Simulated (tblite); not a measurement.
# Frequency calculation of C₂H₈NSi

C₂H₈NSi, multiplicity 2, SMILES CN(C)[SiH2], computed with GFN2-xTB harmonic vibrations, gas phase (tblite 0.8.0).

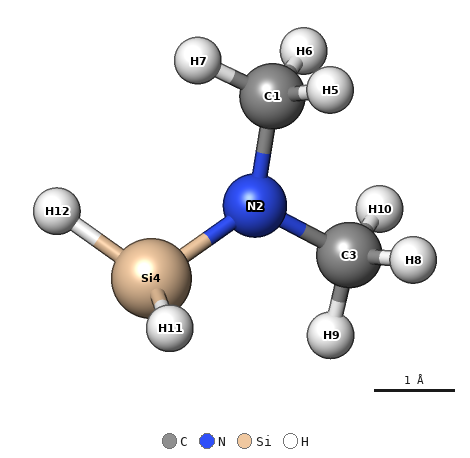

The structure as given in the input (ball-and-stick view, seen at a tilt; atoms are numbered from 1 in the order of the input). Bond lengths as drawn: C–H 1.09 to 1.10 Å, C–N 1.44 Å, H–Si 1.46 to 1.47 Å and N–Si 1.72 Å.

### Input
```
{"job": {"kind": "ir", "xc": "GFN2-xTB", "basis": "xTB"}, "charge": 0, "multiplicity": 2}
C     -0.286782     1.444139     0.196451
N     -0.024646     0.029099     0.262945
C     -1.230345    -0.755796     0.269404
Si     1.489096    -0.624563    -0.218357
H     -0.779421     1.722490    -0.744495
H     -0.940803     1.742445     1.021714
H      0.646432     1.996483     0.273397
H     -1.802094    -0.636150    -0.660455
H     -0.981225    -1.807626     0.389437
H     -1.873973    -0.447388     1.099884
H      1.669292    -0.872611    -1.651029
H      2.531230     0.222073     0.346943
```

The first line tells a small driver script what to run in tblite; the rest is the geometry in Å.

Run as:
```bash
OMP_NUM_THREADS=1 python <driver script> task.json out
```

### The program's output
```
mode    cm-1     km/mol
  1      96.8      1.65
  2     134.1      4.21
  3     195.4      0.02
  4     255.5      7.29
  5     290.3      0.10
  6     381.1      0.73
  7     546.7     69.30
  8     595.5     69.62
  9     700.8     14.16
 10     771.3    207.76
 11    1031.3     83.95
 12    1055.2      7.91
 13    1086.8      1.44
 14    1120.7      4.63
 15    1203.2     37.19
 16    1302.4     57.15
 17    1416.2      0.25
 18    1427.6      0.40
 19    1480.8      1.60
 20    1489.0      2.82
 21    1504.6      8.02
 22    1514.3      1.46
 23    2216.6    386.14
 24    2302.7    325.43
 25    2878.0     13.77
 26    2879.5    130.20
 27    2935.3     28.76
 28    2942.4     98.76
 29    3025.2     36.32
 30    3031.6     32.43
ZPE 250.084  H(298)-E 270.361  G(298)-E 170.728 kJ/mol  S 334.17 J/(mol K)
```

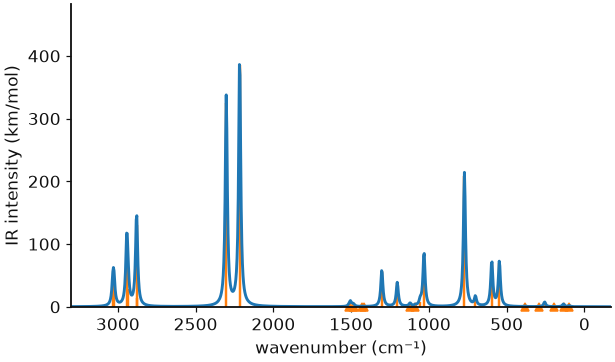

Harmonic infrared spectrum, unscaled: sticks (degenerate modes added up, dark ones marked on the axis) with a Lorentzian envelope of 16 cm⁻¹ full width, scaled to the tallest stick. 30 modes from 97 to 3032 cm⁻¹, none imaginary. The strongest line is at 2217 cm⁻¹ (386 km/mol).

### Key numbers

- outcome: converged
- total energy: −352.7983 eV
- zero-point energy: 59.7710 kcal/mol
- hardware: 1 CPU thread, shared host
- peak memory: 0.36 GiB

Cost: the GFN2-xTB harmonic vibrations run behind this (12 atoms in its input) took 0.25 s of wall time on one thread of Arm Neoverse V1. The machine was shared, so the time is rough.
